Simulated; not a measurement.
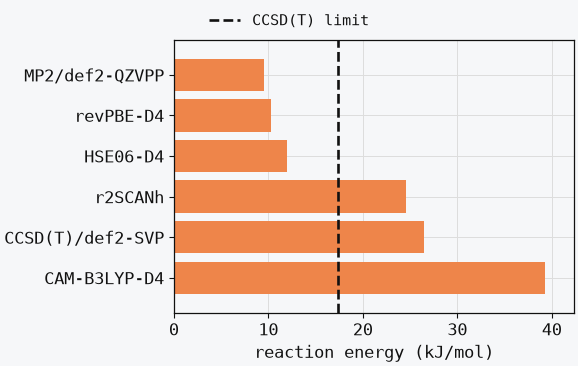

Electronic reaction energy of CH₄BFSi (F[SiH]1BC1) + HI (I) → CH₄BISi (I[SiH]1BC1) + HF (F) (SMILES in brackets) at several levels (functionals in def2-TZVPP unless a basis is named), isolated molecules at PBE0-D4 triple-zeta geometries, minima by their frequencies, no zero-point or thermal terms. The line is frozen-core CCSD(T) at the basis limit (MP2 extrapolated from triple and quadruple zeta, plus CCSD(T) less MP2 in a smaller set). No dispersion term is added to r2SCANh. The distance of MP2/def2-QZVPP and CCSD(T)/def2-SVP to the limit includes basis error. Core potentials past Kr. The limit lies 7.6 kJ/mol from CCSD(T)/def2-TZVPP, so the line itself is uncertain by a part of that.

Q: What do zero-point energy and temperature add?

A: Zero-point change 6.4 kJ/mol; at 298.15 K and 1 bar the CCSD(T) limit plus thermal terms gives an enthalpy of reaction of 25.4 and a free energy of 24.9 kJ/mol (harmonic PBE0-D4 modes, ideal gas).

Q: What range do the values span, the line included?

A: From 9.5 kJ/mol (MP2/def2-QZVPP) to 39.2 kJ/mol (CAM-B3LYP-D4).

Note: outer-core shells are correlated without core-valence functions, which makes the correlated values less sure; spin-orbit coupling is left out, and with I it can shift these values.
